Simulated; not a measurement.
The U²⁸⁺ ion in the configuration [Kr] 4d10 4f14 5s2 5p2 (open shells shared over both j by 2j + 1). Computed with the in-house radial solver: Dirac Kohn-Sham, LDA (Slater exchange, Perdew-Wang correlation), spin-unpolarised, spherical densities, point nucleus.

Wanted: the number of electrons inside radius r (solid) and the radial density 4πr²ρ (dashed).

The count levels off at 64 electrons. Half of them lie within 0.227 bohr, 90 % within 0.513 bohr and 99 % within 0.854 bohr. The radial density has minima at 0.0180, 0.0749 and 0.212 bohr, where the count stands at 2.1, 10.9 and 30.4; these part the shells that the density resolves.

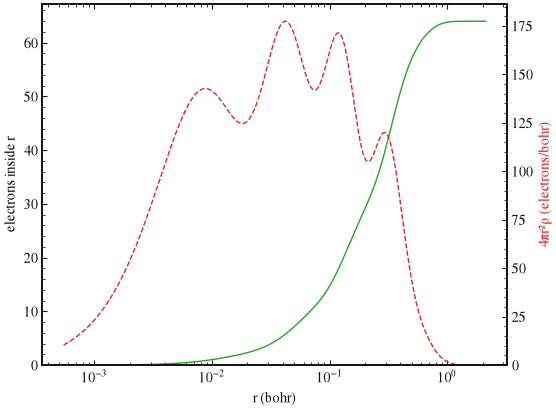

The run behind this took 0.16 s (wall time) on one thread (processor not recorded).
